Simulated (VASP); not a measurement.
# Adsorption sites of Cl on Hf(0001), part 3 of 7

Where does Cl sit on Hf(0001), and how strongly does it bind?

VASP 6.6.1, plane waves and PAW; the level of theory is named at each step.

So far. Step 3 (The bulk reference, job self-consistent run, k-mesh …): The run ends at a pressure of -0.09 GPa. Step 4 (Surface relaxation): The run ended after 10 ionic steps, 0.210 eV below its first step, once the forces on the free atoms met EDIFFG = -0.03.

**5. Potential and states of the slab**

Level of this step: RPBE; plane waves and PAW (Hf) (VASP).

A static run writes the electrostatic potential without exchange and correlation (LVHAR), which is flat in the vacuum and gives the level to count from. The dipole correction cancels the field that unlike faces would set up across the vacuum.

Contents of INCAR:

```
SYSTEM = Hf
PREC = Normal
ENCUT = 320
EDIFF = 1E-06
NELM = 120
ISMEAR = 1
SIGMA = 0.15
LREAL = .FALSE.
ALGO = Fast
GGA = RP
NBANDS = 36
LASPH = .TRUE.
LORBIT = 11
LWAVE = .FALSE.
LCHARG = .FALSE.
KPAR = 4
IDIPOL = 3
LDIPOL = .TRUE.
DIPOL = 0.5 0.5 0.495
LVHAR = .TRUE.
LVACPOTAV = .TRUE.
NEDOS = 1500
```

Contents of POSCAR:

```
Hf
1.0
    6.4392782788      0.0000000000      0.0000000000
    3.2196391394      5.5765785715      0.0000000000
    0.0000000000      0.0000000000     20.0756585627
Hf
12
Selective dynamics
Direct
    0.0000000000      0.0000000000      0.3735867500  F F F
    0.5000000000      0.0000000000      0.3735867500  F F F
    0.0000000000      0.5000000000      0.3735867500  F F F
    0.5000000000      0.5000000000      0.3735867500  F F F
    0.8333333300      0.3333333300      0.4945573596  T T T
    0.3333333300      0.3333333300      0.4945573596  T T T
    0.8333333300      0.8333333300      0.4945573596  T T T
    0.3333333300      0.8333333300      0.4945573596  T T T
    0.0000000000      0.0000000000      0.6156673913  T T T
    0.5000000000      0.0000000000      0.6156673913  T T T
    0.0000000000      0.5000000000      0.6156673913  T T T
    0.5000000000      0.5000000000      0.6156673913  T T T
```

Contents of KPOINTS:

```
Automatic mesh
0
Gamma
6 6 1
0 0 0
```

Potentials, in the order of the species: Hf (PBE family, release 64).

Started as:

```sh
$ mpirun -np 4 vasp_std
```

Output:

```text
[... set-up lines as in an earlier step ...]
 entering main loop
       N       E                     dE             d eps       ncg     rms          rms(c)
DAV:   1     0.957634161548E+02    0.95763E+02   -0.10958E+04   504   0.649E+02
DAV:   2    -0.866146730165E+02   -0.18238E+03   -0.16949E+03   744   0.126E+02
DAV:   3    -0.114751709644E+03   -0.28137E+02   -0.26397E+02   620   0.494E+01
DAV:   4    -0.117601587685E+03   -0.28499E+01   -0.27418E+01   880   0.130E+01
DAV:   5    -0.117745691575E+03   -0.14410E+00   -0.13988E+00   900   0.278E+00    0.305E+01
RMM:   6    -0.111398061362E+03    0.63476E+01   -0.50093E+01   675   0.147E+01    0.143E+01
RMM:   7    -0.107862129920E+03    0.35359E+01   -0.13386E+01   527   0.987E+00    0.973E+00
RMM:   8    -0.108730547624E+03   -0.86842E+00   -0.64495E+00   706   0.658E+00    0.554E+00
RMM:   9    -0.107215864081E+03    0.15147E+01   -0.25189E+00   755   0.330E+00    0.298E+00
RMM:  10    -0.106728943972E+03    0.48692E+00   -0.10947E+00   749   0.216E+00    0.111E+00
RMM:  11    -0.106771108694E+03   -0.42165E-01   -0.74070E-01   841   0.167E+00    0.762E-01
RMM:  12    -0.106762466070E+03    0.86426E-02   -0.81602E-02   777   0.725E-01    0.426E-01
RMM:  13    -0.106756023580E+03    0.64425E-02   -0.35451E-02   805   0.390E-01    0.221E-01
RMM:  14    -0.106752376166E+03    0.36474E-02   -0.24636E-02   805   0.321E-01    0.748E-02
RMM:  15    -0.106751162887E+03    0.12133E-02   -0.77108E-03   868   0.176E-01    0.797E-02
RMM:  16    -0.106750597945E+03    0.56494E-03   -0.20357E-03   788   0.947E-02    0.375E-02
RMM:  17    -0.106750711439E+03   -0.11349E-03   -0.79145E-04   844   0.615E-02    0.234E-02
RMM:  18    -0.106750949799E+03   -0.23836E-03   -0.24299E-04   812   0.319E-02    0.124E-02
RMM:  19    -0.106751016123E+03   -0.66324E-04   -0.12508E-04   805   0.224E-02    0.712E-03
RMM:  20    -0.106751028091E+03   -0.11968E-04   -0.68601E-05   836   0.156E-02    0.586E-03
RMM:  21    -0.106751124504E+03   -0.96413E-04   -0.23442E-05   693   0.116E-02    0.267E-03
RMM:  22    -0.106751168036E+03   -0.43532E-04   -0.16410E-05   687   0.699E-03    0.242E-03
RMM:  23    -0.106751190354E+03   -0.22318E-04   -0.37924E-06   506   0.418E-03    0.141E-03
RMM:  24    -0.106751194338E+03   -0.39837E-05   -0.16572E-06   456   0.303E-03    0.826E-04
RMM:  25    -0.106751194992E+03   -0.65428E-06   -0.98376E-07   428   0.279E-03
 -----------------------------------------------------------------------------
|                                                                             |
|           W    W    AA    RRRRR   N    N  II  N    N   GGGG   !!!           |
|           W    W   A  A   R    R  NN   N  II  NN   N  G    G  !!!           |
|           W    W  A    A  R    R  N N  N  II  N N  N  G       !!!           |
|           W WW W  AAAAAA  RRRRR   N  N N  II  N  N N  G  GGG   !            |
|           WW  WW  A    A  R   R   N   NN  II  N   NN  G    G                |
|           W    W  A    A  R    R  N    N  II  N    N   GGGG   !!!           |
|                                                                             |
|     Did not find any points to average over, which means that no vacuum     |
|     field-free region was found. Please increase the size of  your cell     |
|     in the dimension of the dipole correction to obtain accurate            |
|     workfunction values.                                                    |
|                                                                             |
 -----------------------------------------------------------------------------

   1 F= -.10675119E+03 E0= -.10674796E+03  d E =-.971495E-02
```

It took 36 s on 4 MPI ranks of Intel Xeon 6975P-C (Granite Rapids), shared host; peak memory 1.1 GiB.

Parts of OUTCAR (step 5):

```text
   NELECT =      48.0000    total number of electrons

 dipolmoment           0.000000      0.000000     -0.000303 electrons x Angstroem

 E-fermi :  -0.4751

 k-point     1 :       0.0000    0.0000    0.0000
  band No.  band energies     occupation
    ...
     16      -1.6293      2.00000
     17      -1.6293      2.00000
     18      -1.6293      2.00000
     19      -0.6000      1.99566
     20      -0.4379      0.59358
     21      -0.3613      0.04239
     22      -0.3613      0.04239
     23      -0.3613      0.04238
     24       0.1883     -0.00000
     25       0.1883     -0.00000
    ...

  Total       -7.3465931     -7.3465931     -0.2944687     -0.0000000     -0.0000000      0.0000000
  in kB      -16.3275773    -16.3275773     -0.6544476     -0.0000000     -0.0000000      0.0000000
  external PRESSURE =     -11.1032007 kB  Pullay stress =       0.0000000 kB

 POSITION                                       TOTAL-FORCE (eV/Angst)
 -----------------------------------------------------------------------------------
      0.00000      0.00000      7.50000         0.000000      0.000000     -0.004245
      3.21964      0.00000      7.50000         0.000000      0.000000     -0.004245
      1.60982      2.78829      7.50000         0.000000     -0.000000     -0.004245
      4.82946      2.78829      7.50000        -0.000000      0.000000     -0.004245
      6.43928      1.85886      9.92856        -0.000000     -0.000000      0.010021
      3.21964      1.85886      9.92856        -0.000000     -0.000000      0.010021
      8.04910      4.64715      9.92856        -0.000000      0.000000      0.010021
      4.82946      4.64715      9.92856        -0.000000      0.000000      0.010021
      0.00000      0.00000     12.35993         0.000000     -0.000000     -0.005776
      3.21964      0.00000     12.35993         0.000000     -0.000000     -0.005776
      1.60982      2.78829     12.35993         0.000000     -0.000000     -0.005776
      4.82946      2.78829     12.35993        -0.000000     -0.000000     -0.005776
 -----------------------------------------------------------------------------------
    total drift:                                0.000000      0.000000      0.000229

  FREE ENERGIE OF THE ION-ELECTRON SYSTEM (eV)
  ---------------------------------------------------
  free  energy   TOTEN  =      -106.7511949920 eV

  energy  without entropy=     -106.7414800373  energy(sigma->0) =     -106.74795667

 vacuum level on the upper side and lower side of the slab         3.646         3.648

[... 6 parts as in an earlier step ...]

[... 11 further parts left out ...]
```

Numbers from this step:

```
electronic cycles                          : 25
energy at zero smearing                    : -106.7480 eV
Fermi energy                               : -0.4751 eV
dipole moment                              : 0, 0, -3.03e-4 e·Å
vacuum levels                              : 3.646, 3.648 eV
work functions of the upper and lower face : 4.121, 4.123 eV
```

Zero at the Fermi level. Planar average of the electrostatic potential against height:

| height (Å) | planar average of the electrostatic potential (eV) |
| --- | --- |
| 0 | 4.12 |
| 2 | 4.12 |
| 4 | 4.09 |
| 6 | 1.89 |
| 8 | -6.54 |
| 10 | -9.16 |
| 12 | -7.81 |
| 14 | 2.45 |
| 16 | 4.10 |
| 18 | 4.12 |

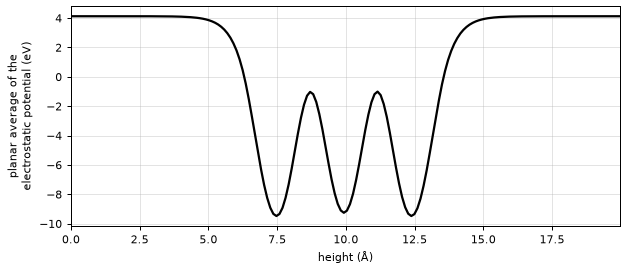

Planar average of the electrostatic potential, plotted against height.

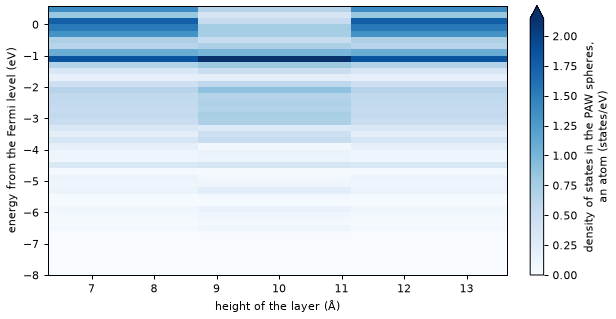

Density of states in the PAW spheres, an atom over height of the layer and energy from the Fermi level.

The map of layer states is cut here 0.5 eV above the Fermi level, so it leaves out the states above that.

The vacuum level lies 4.12 eV above the Fermi level at the upper face; both faces agree, as the slab has next to no dipole.

The program found no field-free point at its default tolerance, but its printed level agrees with the flat part of the planar average.

On this mesh the fine structure of the density of states is sampling noise, and high empty states may be cut by the number of bands.

(Continued in part 4 of 7.)

[Lines on the potential files, build, host, timing and source positions are cut from VASP's logs without a mark.]

[Logs are printed without paths, hosts, clocks, repeated set-up lines and the standing remarks that a program may print on its own settings, such as how far it seeks lower states.]

[Hosts, paths, dates, database ids (printed as entryN), source tags and the programs' standing remarks are cut or masked in the printed files.]

[Runs that stopped without an error message from VASP are left out.]

[In band tables of VASP the shares of atoms and orbitals are scaled to a sum of 1 inside the atoms' spheres.]
